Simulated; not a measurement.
ZnSe (slab)

Input file:

```
crystal:
  lattice:
    - [4.0653987105, 0.0, 0.0]
    - [-2.0326993553, 3.5207385598, 0.0]
    - [0.0, 0.0, 18.0124956059]
  atoms:
    - { symbol: Zn, position: [0.3333333333, 0.6666666667, 0.2640526836] }
    - { symbol: Se, position: [0.6666666667, 0.3333333333, 0.2498265703] }
    - { symbol: Zn, position: [1.4444444444, -0.4444444444, 0.4792503934] }
    - { symbol: Se, position: [1.1111111111, -0.1111111111, 0.4650242802] }
basis:
  ecutwfc: 420
kpoints:
  mp_grid: { grid: [9, 9, 1] }
hamiltonian:
  xc: pbe
  pseudopotentials: { kind: paw, paw: { folder: soft_1 } }
  dispersion: d3bj
scf:
  occupations: { method: gaussian, width: 0.05 }
output:
  forces: true
  eigenvalues: true
  write_density: true
  write_potential: true
  elf: true
  volumetric_format: npy
efield:
  axis: 3
  dipole_correction: true
  ramp_width: 0.04
```

Launched as:

```sh
dft run input.yaml --threads 1 --pin off --max-ram 3072MiB --backend cpu --events-out ev --progress --plain --runs-dir out
```

A point of a scan over the structure, not its minimum; PAW files of the earlier set (soft_1).

Theory: DFT PBE+D3(BJ), scalar-relativistic, plane waves, PAW.

Core electrons are frozen (PAW), and the valence fields are smoothed inside the atomic spheres.

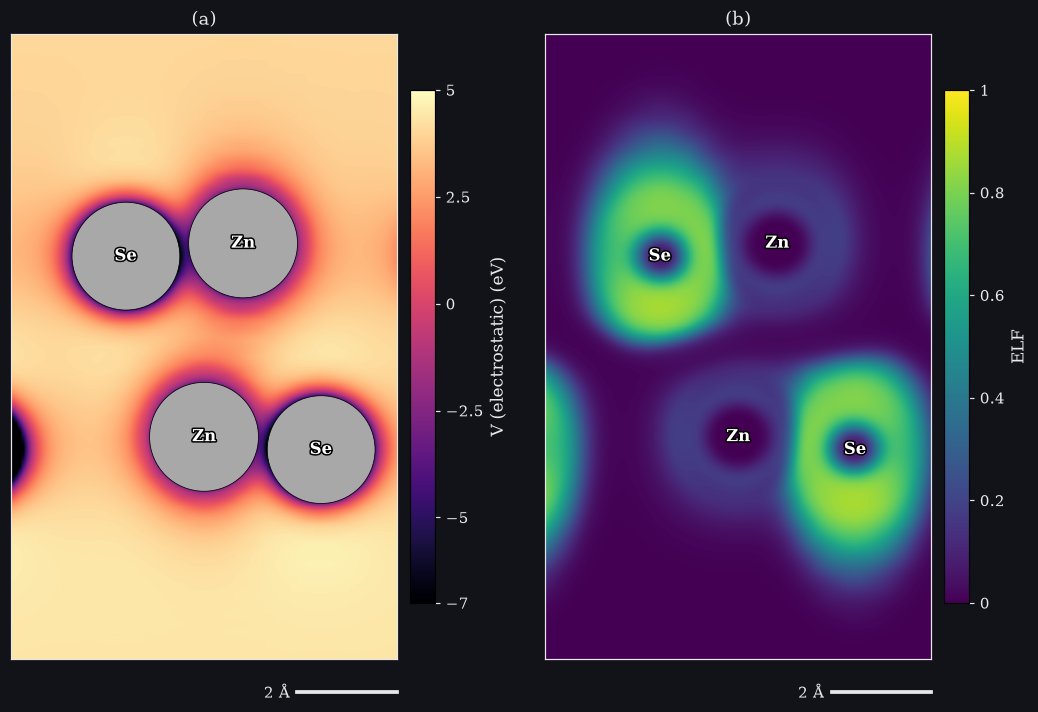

Figure 1. (a) electrostatic potential (local pseudopotential plus Hartree) felt by an electron; (b) ELF on the (110) plane of the calculation cell, a cut from vacuum to vacuum. Grey discs cover the atomic cores in the potential map.

Q: Describe what can be read from this map.

A: The plane passes through Zn and Se nuclei. Zn–Se (2.36 Å): the ELF is about 0.60 at the midpoint. The ELF also peaks beside Se, away from the bonds: lone-pair regions.

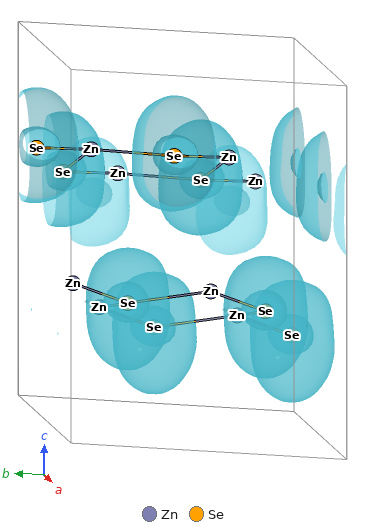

Figure 2. Isosurface of the electron localisation function at 0.65 (cyan), seen at an oblique angle. Core shells and regions of very low density are left out. Sticks mark near contacts.

Q: Where are the electrons localised?

A: The ELF exceeds this value in two regions wrapped around Se (the valence shell of each), counted in one cell of 4 atoms. Counts are for one cell; the picture repeats the cell along the surface.

Q: Metal or insulator at this level of theory?

A: It is gapped, with a Kohn–Sham gap of 1.3 eV on the k-point mesh (the band edges may lie off the mesh, which would make the gap smaller).

Timing: the PBE+D3(BJ) single point behind this (4 atoms in its input) took 27 s of wall time on one thread of Arm Neoverse V2, with a peak memory of 0.49 GiB. The host was shared, and the program was a development build.
